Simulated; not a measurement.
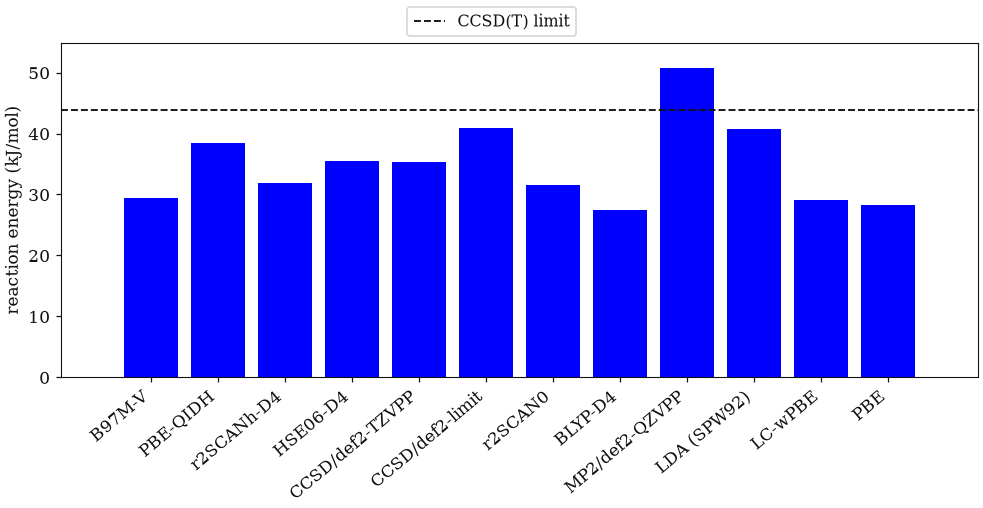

Electronic reaction energy of C₂H₅BClF (BC(F)CCl) + HF (F) → CH₃BF₂ (BC(F)F) + CH₃Cl (CCl) (SMILES in brackets) at several levels (functionals in def2-TZVPP unless a basis is named), isolated molecules at PBE0-D4 triple-zeta geometries, minima by their frequencies, no zero-point or thermal terms. The line is frozen-core CCSD(T) at the basis limit (MP2 extrapolated from triple and quadruple zeta, plus CCSD(T) less MP2 in a smaller set). PBE-QIDH holds a correlation term that converges slowly with the basis, so part of the distance to the limit is basis error. No dispersion term is added to PBE-QIDH, r2SCAN0, LC-wPBE and PBE. The distance of CCSD/def2-TZVPP and MP2/def2-QZVPP to the limit includes basis error. The limit lies 5.6 kJ/mol from CCSD(T)/def2-TZVPP, so the line itself is uncertain by a part of that.

Which level comes closest to the line (CCSD(T) limit), and which misses most?

Answer. Closest CCSD/def2-limit (40.9 kJ/mol), against 43.9 kJ/mol; farthest BLYP-D4 (27.4 kJ/mol).

What range do the values span, the line included?

Answer. From 27.4 kJ/mol (BLYP-D4) to 50.8 kJ/mol (MP2/def2-QZVPP).

Known limits of this run: one conformer of each flexible molecule.
